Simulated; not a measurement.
# Rb on the B site in BN: how the atoms around it move

Rb on the B site in BN, a crystal with space group F4̄3m: neutral, in a supercell of 128 atoms. The atoms were relaxed with r²SCAN.

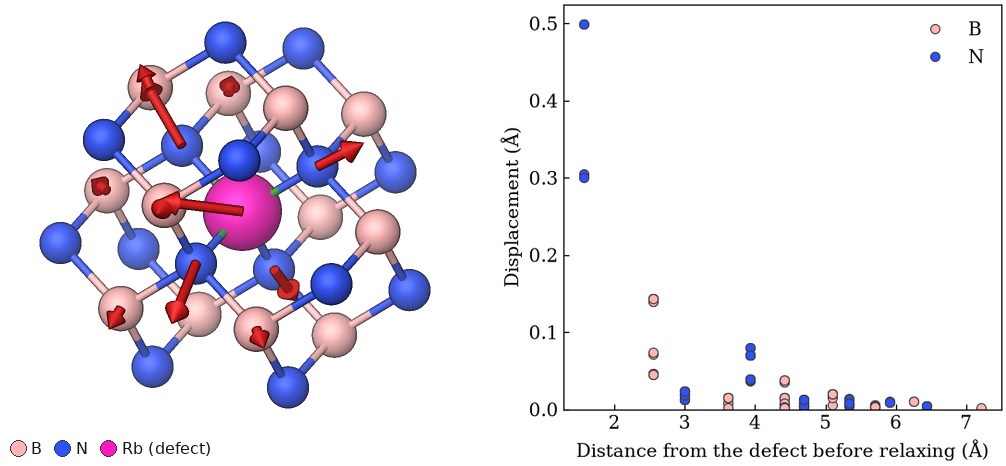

Left: the surroundings of the defect before relaxing, with arrows 3 times as long as the displacements. Right: how far each other atom moves.

The nearest neighbours of the Rb atom are four N. Their distance from it grows from 1.56 to 2.01 Å on average. They don't all do so alike: afterwards they lie between 1.84 and 2.19 Å away. Rb itself leaves the site's centre by 0.49 Å. The largest displacement of another atom is 0.50 Å; beyond 5.1 Å, half the shortest distance between a defect and its periodic image, no atom moves by more than 0.02 Å.

The run (relaxation of atoms, r2SCAN, RbB63N64, 128 atoms, k-mesh 1×1×1, cutoff 500 eV) took 3.7 min on 4 threads of Intel Xeon Platinum 8259CL at 2.50GHz (Skylake/Cascade Lake), shared host.
